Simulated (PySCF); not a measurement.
## Electronic structure of C6H4F3P (SMILES FC(F)(F)c1ccpcc1) in real space

```yaml
atoms:
  - { symbol: F, position_ang: [1.9096, 0.6298, -1.2842] }
  - { symbol: C, position_ang: [1.7993, 0.1139, -0.0532] }
  - { symbol: F, position_ang: [2.6655, -0.9385, -0.0287] }
  - { symbol: F, position_ang: [2.1962, 1.0010, 0.8342] }
  - { symbol: C, position_ang: [0.3502, -0.2473, 0.1368] }
  - { symbol: C, position_ang: [-0.1459, -1.5623, 0.0869] }
  - { symbol: C, position_ang: [-1.5042, -1.8173, 0.2338] }
  - { symbol: P, position_ang: [-2.7105, -0.5555, 0.2301] }
  - { symbol: C, position_ang: [-1.7651, 0.9148, 0.3318] }
  - { symbol: C, position_ang: [-0.3926, 0.8951, 0.2802] }
  - { symbol: H, position_ang: [0.4756, -2.4296, 0.0162] }
  - { symbol: H, position_ang: [-1.7640, -2.8733, 0.2104] }
  - { symbol: H, position_ang: [-2.3430, 1.8084, 0.3656] }
  - { symbol: H, position_ang: [0.1350, 1.8381, 0.4289] }
```

Geometry: GFN2-xTB, MD frame at 250 fs, 200 K.

Computed with PBE0/pcSseg-1, SCF density, gas phase, non-relativistic (PySCF).

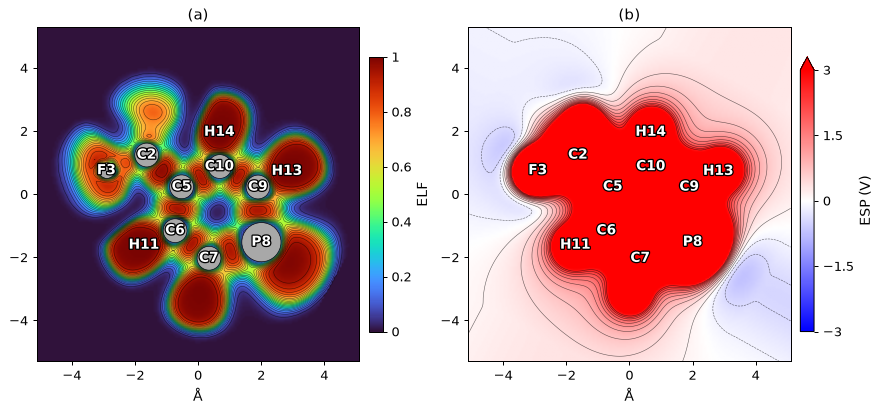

Figure 1. (a) electron localisation function; (b) electrostatic potential on the plane of atoms C5, C10 and C9. Grey discs cover the atomic cores in the ELF map.

What do the fields say about this system?

- The plane passes through C, F, P and H nuclei.
- C–C (1.37 Å): the ELF peaks at about 0.95 between the atoms, as expected for localised, covalent bonding.
- C–P (1.75 Å): the ELF peaks at about 0.95 between the atoms (localised, covalent bonding).
- C–H (1.06 Å): the ELF climbs to about 1 towards the hydrogen, as it does in any bond to H (a covalent bond by its length).
- C–F (1.36 Å): the ELF peaks at about 0.85 between the atoms: a shared but strongly polarised pair.
- C–C (1.51 Å): the ELF peaks at about 1 between the atoms (a shared electron pair).
- The ELF also peaks beside P8, F3 and F4, away from the bonds: lone-pair regions.
- In this plane, outside the dense part of the molecule, the potential is most negative (−0.7 V) near P8.

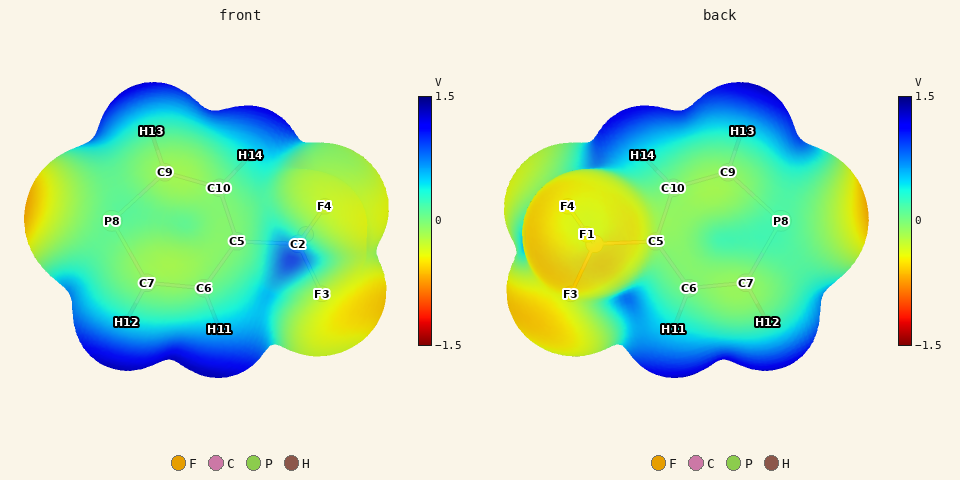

Figure 2. The electrostatic potential painted on the density surface at 0.002 e/bohr³, seen from the front and from behind; the colour scale runs from red (negative) to blue (positive).

Where is the surface potential most negative and most positive?

The most negative region (about −0.7 V) lies over P8, the most positive (about +1.3 V) over the C and H atoms.

How polar is the molecule by this calculation?

Its dipole moment is 0.96 D.

Time and hardware: the PBE0/pcSseg-1 NMR shielding run behind this (14 atoms in its input) took 1.7 min of wall time on one thread of Intel Xeon at 2.5 GHz, with a peak memory of 0.86 GiB. The host was shared, so the time is rough.
